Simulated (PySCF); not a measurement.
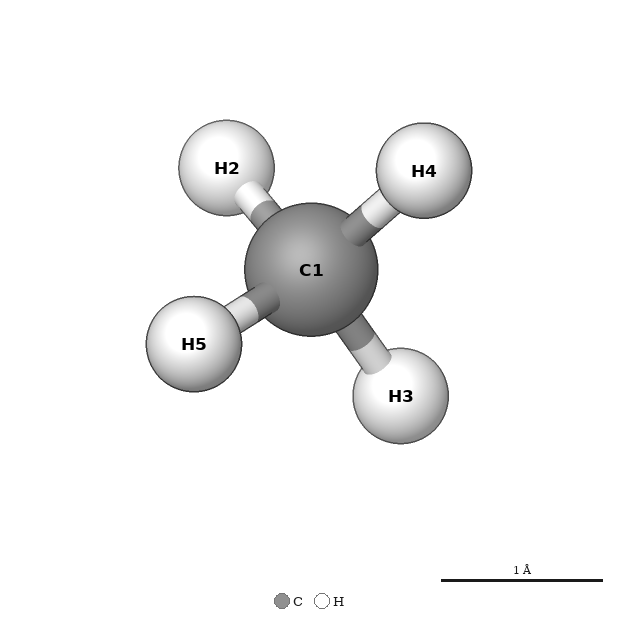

Atoms carry their numbers in the input. The computed structure is the end point of a PBE0-D3(BJ)/def2-SVP optimisation. No frequency run is at hand to confirm it as a minimum.

Give these bond angles: H2–C1–H3.

```csv
angle,degrees
H2–C1–H3,109.5
```

Timing: the PBE0-D3(BJ)/def2-SVP geometry optimisation behind this (5 atoms in its input) needed 1.3 s of wall time on one thread (processor not recorded).
